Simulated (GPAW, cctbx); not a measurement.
# What bonds do to a routine refinement of MgB₂

MgB₂, hexagonal, space group P6/mmm (No. 191), with a = 3.086 Å and c = 3.521 Å. X-ray intensities were simulated from a density by PBE in GPAW (a 700 eV cutoff and 15 × 15 × 11 k-points), with known thermal motion and noise (60,000 counts for the strongest reflection, and 1 % on top), and then refined in cctbx with spherical atoms, as is usual. The goodness of fit tells how far the misfit exceeds the noise, for three ranges of the data; d is the spacing of the reflecting planes.

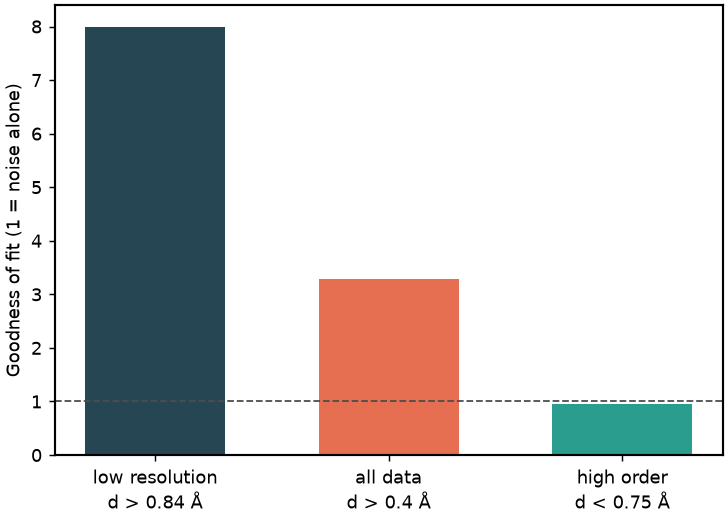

With the low-resolution data alone the goodness of fit is 8.0, with the high-order data 1.0. The shared and shifted outer electrons show at low angles; at high angles the cores do nearly all of the scattering, and they stay spherical. In all three fits the displacement parameters stay within 5 % or three standard uncertainties of the true ones.

```
          data  unique reflections  goodness of fit  R1 (%)
low resolution                  21             7.99    1.95
      all data                 127             3.29    1.07
    high order                 100             0.96    0.42
```

Measured cost of the runs behind these results (MgB2), on shared hosts:

| program | run | level | atoms | k-mesh | cutoff | hardware | runs | wall time |
| --- | --- | --- | --- | --- | --- | --- | --- | --- |
| GPAW | SCF and density | PBE | 3 | 15×15×11 | 700 eV | 4 MPI ranks of Arm Neoverse N1 | 1 | 21 s |
| cctbx | simulated reflections | – | – | – | – | 1 thread of Arm Neoverse N1 | 1 | 0.37 s |
| cctbx | refinement | – | – | – | – | 1 thread of Arm Neoverse N1 | 3 | 0.5 to 0.62 s each |

Each time is that of one step. Some steps read the files of earlier runs, which need not all be listed here.
